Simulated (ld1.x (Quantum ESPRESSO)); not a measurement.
# A PAW potential for fluorine, from input to tests

Do these settings give a usable potential? It is generated, then checked for transferability, scattering, ghosts and hardness.

Method: ld1.x (Quantum ESPRESSO) 7.5, PBE, scalar-relativistic.

## 1. The design

Typed settings, in words:

- element: fluorine (F, Z = 9)
- type: PAW
- frozen core: [He]
- valence charge: 7
- reference configuration: 2s2 2p4 (charge +1)
- partial waves: 2s (bound): rcut 0.54, rcutus 0.70 bohr; 2s channel at -3.15 Ry: rcut 0.54, rcutus 0.70 bohr; 2p (bound): rcut 1.08, rcutus 1.40 bohr; 2p channel at -0.5 Ry: rcut 1.08, rcutus 1.40 bohr
- local potential: all-electron potential smoothed inside 0.86 bohr (lloc = -2)
- core correction: Bessel-smoothed model core inside 0.70 bohr
- augmentation charge: BG, radius 0.54 bohr

## 2. The generation run

F.in

```
 &input
   title='F', zed=9., rel=1, dft='PBE', iswitch=3,
   config='[He] 2s2 2p4',
   nld=2, rlderiv=1.55, eminld=-5.0, emaxld=5.0, deld=0.02
 /
 &inputp
   pseudotype=3, lpaw=.true., tm=.true., lloc=-2, rcloc=0.86,
   nlcc=.true., new_core_ps=.true., rcore=0.70,
   which_augfun='BG', rmatch_augfun=0.54,
   file_pseudopw='F.UPF', file_wfcaegen='ae.wfc', file_wfcncgen='nc.wfc', file_beta='beta', file_chi='chi', file_wfcusgen='us.wfc'
 /
4
2S  1  0   2.00   0.00  0.54  0.70  0.0
2S  1  0   0.00  -3.15  0.54  0.70  0.0
2P  2  1   4.00   0.00  1.08  1.40  0.0
2P  2  1   0.00  -0.50  1.08  1.40  0.0
 &test
   configts(1)='2s2 2p4'
 /
```

Launch:

```
$ ld1.x < F.in > F.out
```

Output in F.out (without the banner and most projector matrices):

```text
     Program LD1 v.7.5
     --------------------------- All-electron run ----------------------------

     F
     scalar relativistic calculation

     atomic number is  9.00
     dft =PBE   lsd =0 sic =0 latt =0  beta=0.20 tr2=1.0E-14
     Exchange-correlation= PBE
                           (   1   4   3   4   0   0   0)
     mesh =1105 r(mesh) =  99.76081 a.u. xmin = -7.00 dx = 0.01250
     1 Ry =  13.60569312 eV, c = 137.03599908

     n l     nl                  e(Ry)          e(Ha)          e(eV)
     1 0     1S 1( 2.00)       -50.2821       -25.1410      -684.1226
     2 0     2S 1( 2.00)        -3.4829        -1.7415       -47.3875
     2 1     2P 1( 4.00)        -2.0807        -1.0403       -28.3087

     final scf error:  2.1E-15 reached in  24 iterations

     Etot =    -198.064175 Ry,     -99.032088 Ha,   -2694.800387 eV

     Ekin =     197.957838 Ry,      98.978919 Ha,    2693.353589 eV
     Encl =    -464.349038 Ry,    -232.174519 Ha,   -6317.790508 eV
     Eh   =      87.742187 Ry,      43.871093 Ha,    1193.793270 eV
     Exc  =     -19.415162 Ry,      -9.707581 Ha,    -264.156738 eV

     normalization and overlap integrals

     s(1S/1S) =  1.000000  <r> =   0.1763  <r2> =    0.0420  r(max) =   0.1139
     s(2S/2S) =  1.000000  <r> =   0.9615  <r2> =    1.1139  r(max) =   0.7522
     s(2P/2P) =  1.000000  <r> =   0.9832  <r2> =    1.2443  r(max) =   0.6806

     ------------------------ End of All-electron run ------------------------

     --------------------- Generating PAW atomic setup --------------------

      Generating local potential from pseudized AE potential:
      Matching radius rcloc =   0.8600
      Enforcing V''(0)=0 (lloc=-2)

      Local pseudo, rcloc= 0.863 Estimated cut-off energy=    40.66 Ry

      Computing core charge for nlcc:

       r > 0.71 : true rho core
      Core charge pseudized with two Bessel functions
      Integrated core pseudo-charge :   0.10
      Wfc-us  2S rcutus= 0.707  Estimated cut-off energy=    87.64 Ry
      Wfc-us  2S rcutus= 0.707  Estimated cut-off energy=    88.16 Ry
      Wfc-us  2P rcutus= 1.388  Estimated cut-off energy=    41.57 Ry
      Wfc-us  2P rcutus= 1.388  Estimated cut-off energy=    63.06 Ry

     Required augmentation: BG   radius:    0.540000
     Message from routine us2paw:
     WARNING: using Bloechl style augmentation functions is not a good idea, as analytical overlap are not implemented in pwscf: use BESSEL or GAUSS instead.
     Message from routine us2paw:
     WARNING: using Bloechl style augmentation functions is not a good idea, as analytical overlap are not implemented in pwscf: use BESSEL or GAUSS instead.
     Message from routine us2paw:
     WARNING: using Bloechl style augmentation functions is not a good idea, as analytical overlap are not implemented in pwscf: use BESSEL or GAUSS instead.
     Message from routine us2paw:
     WARNING: using Bloechl style augmentation functions is not a good idea, as analytical overlap are not implemented in pwscf: use BESSEL or GAUSS instead.
     [... 1 repeated line left out ...]
     WARNING: using Bloechl style augmentation functions is not a good idea, as analytical overlap are not implemented in pwscf: use BESSEL or GAUSS instead.
     [... 1 repeated line left out ...]
     WARNING: using Bloechl style augmentation functions is not a good idea, as analytical overlap are not implemented in pwscf: use BESSEL or GAUSS instead.
     [... 1 repeated line left out ...]
     WARNING: using Bloechl style augmentation functions is not a good idea, as analytical overlap are not implemented in pwscf: use BESSEL or GAUSS instead.
     [... 1 repeated line left out ...]
     WARNING: using Bloechl style augmentation functions is not a good idea, as analytical overlap are not implemented in pwscf: use BESSEL or GAUSS instead.
     [... 1 repeated line left out ...]
     WARNING: using Bloechl style augmentation functions is not a good idea, as analytical overlap are not implemented in pwscf: use BESSEL or GAUSS instead.
     [... 1 repeated line left out ...]
     WARNING: using Bloechl style augmentation functions is not a good idea, as analytical overlap are not implemented in pwscf: use BESSEL or GAUSS instead.
     [... 1 repeated line left out ...]
     WARNING: using Bloechl style augmentation functions is not a good idea, as analytical overlap are not implemented in pwscf: use BESSEL or GAUSS instead.
     [... 1 repeated line left out ...]
     WARNING: using Bloechl style augmentation functions is not a good idea, as analytical overlap are not implemented in pwscf: use BESSEL or GAUSS instead.
     [... 1 repeated line left out ...]
     WARNING: using Bloechl style augmentation functions is not a good idea, as analytical overlap are not implemented in pwscf: use BESSEL or GAUSS instead.
     [... 1 repeated line left out ...]
     WARNING: using Bloechl style augmentation functions is not a good idea, as analytical overlap are not implemented in pwscf: use BESSEL or GAUSS instead.
     [... 1 repeated line left out ...]
     WARNING: using Bloechl style augmentation functions is not a good idea, as analytical overlap are not implemented in pwscf: use BESSEL or GAUSS instead.
     [... 1 repeated line left out ...]
     WARNING: using Bloechl style augmentation functions is not a good idea, as analytical overlap are not implemented in pwscf: use BESSEL or GAUSS instead.
     [... 1 repeated line left out ...]
     WARNING: using Bloechl style augmentation functions is not a good idea, as analytical overlap are not implemented in pwscf: use BESSEL or GAUSS instead.
     [... 1 repeated line left out ...]
     WARNING: using Bloechl style augmentation functions is not a good idea, as analytical overlap are not implemented in pwscf: use BESSEL or GAUSS instead.
     [... 1 repeated line left out ...]
     WARNING: using Bloechl style augmentation functions is not a good idea, as analytical overlap are not implemented in pwscf: use BESSEL or GAUSS instead.
     [... 1 repeated line left out ...]
     WARNING: using Bloechl style augmentation functions is not a good idea, as analytical overlap are not implemented in pwscf: use BESSEL or GAUSS instead.
     [... 1 repeated line left out ...]
     WARNING: using Bloechl style augmentation functions is not a good idea, as analytical overlap are not implemented in pwscf: use BESSEL or GAUSS instead.
     [... 1 repeated line left out ...]
     WARNING: using Bloechl style augmentation functions is not a good idea, as analytical overlap are not implemented in pwscf: use BESSEL or GAUSS instead.
     Gaussians generated with zeta:    96.785515

     Estimated PAW energy =  -57.652130 Ryd

     The PAW screened D coefficients
     1.29534     1.18667     0.00000     0.00000
     1.18667     1.08706     0.00000     0.00000
     0.00000     0.00000    -1.57547    -0.90698
     0.00000     0.00000    -0.90698    -0.56290

     The PAW descreened D coefficients (US)
     1.00937     0.92131     0.00000     0.00000
     0.92131     0.84086     0.00000     0.00000
     0.00000     0.00000     4.34078     2.72717
     0.00000     0.00000     2.72717     1.68311

     ------------------- End of pseudopotential generation -------------------

     [... the all-electron block is printed once more ...]


     Computing logarithmic derivative in   1.54349
     Computing logarithmic derivative in   1.54349
     Computing the partial wave expansion
     R is outside the sphere for l=    0 j= 0.00
     R is outside the sphere for l=    0 j= 0.00
     R is outside the sphere for l=    1 j= 0.00
     R is outside the sphere for l=    1 j= 0.00

     ---------------------- Testing the pseudopotential ----------------------

     F
     scalar relativistic calculation

     atomic number is  9.00   valence charge is  7.00
     dft = SLA  PW   PBX  PBC   lsd =0 sic =0 latt =0  beta=0.20 tr2=1.0E-14
     mesh =1105 r(mesh) =  99.76081 xmin = -7.00 dx = 0.01250

     n l     nl             e AE (Ry)        e PS (Ry)    De AE-PS (Ry)
     1 0     2S   1( 2.00)       -3.48292       -3.48297        0.00005
     2 1     2P   1( 4.00)       -2.08065       -2.08066        0.00001

     eps = 1.9E-16  iter =  4

     Etot =    -198.064175 Ry,     -99.032088 Ha,   -2694.800387 eV
     Etotps =   -57.652241 Ry,     -28.826121 Ha,    -784.398705 eV

     Ekin =      49.004144 Ry,      24.502072 Ha,     666.735341 eV
     Encl =    -121.153115 Ry,     -60.576557 Ha,   -1648.372099 eV
     Ehrt =      33.911883 Ry,      16.955942 Ha,     461.394674 eV
     Ecxc =     -19.415154 Ry,      -9.707577 Ha,    -264.156622 eV
     (Ecc =      -0.099080 Ry,      -0.049540 Ha,      -1.348053 eV)

     ---------------------- End of pseudopotential test ----------------------
```

Wall time 2.9 s (1 thread, shared host). (Generation and the later configuration tests together.)

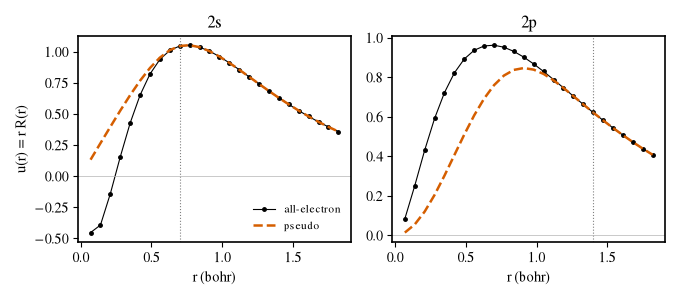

Bound waves of the atom and their pseudo partners (2s, 2p), with the matching radii dotted. The curves join 26 sampled radii.

(Part 1 of 2 ends here.)
